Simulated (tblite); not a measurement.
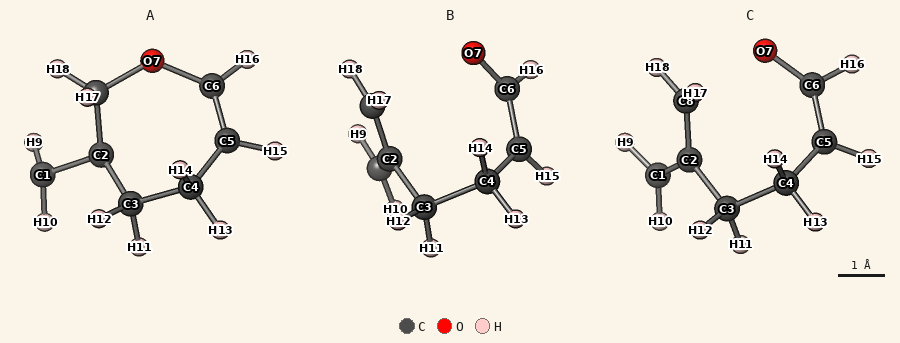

3 geometries from one relaxation of C7H10O (charge −1, multiplicity 2), in shuffled order. The picture is a ball-and-stick view, seen at a tilt.

The calculation used GFN2-xTB geometry optimisation, gas phase in tblite. 

Order the frames from highest to lowest energy.

A, C, B. They are steps 0, 22, 101, at +1.822 eV, +0.265 eV relative to the last. H10 moves most after the best rigid fit: 1.22 Å. Largest moves by element: H 1.22 Å, C 0.89 Å, O 0.68 Å. Near-neighbour distances that change, for instance: O7–C8 1.438 → 2.489 Å, C6–O7 1.412 → 1.263 Å, C1–C2 1.510 → 1.371 Å, C2–C8 1.478 → 1.381 Å. Bonds break, among them: O7–C8 (1.44 → 2.49 Å). Among the angles between lasting bonds that change: C2–C8–H18 107.2° → 121.0°, C2–C1–H9 108.1° → 121.3°, C2–C8–H17 108.7° → 121.8°. Groups turn about C4–C5 by about 40°, C3–C4 by about 20°. The energy falls by 1.822 eV in 101 geometry steps. Cost: 0.57 s on 1 thread of Arm Neoverse V2 (shared host).
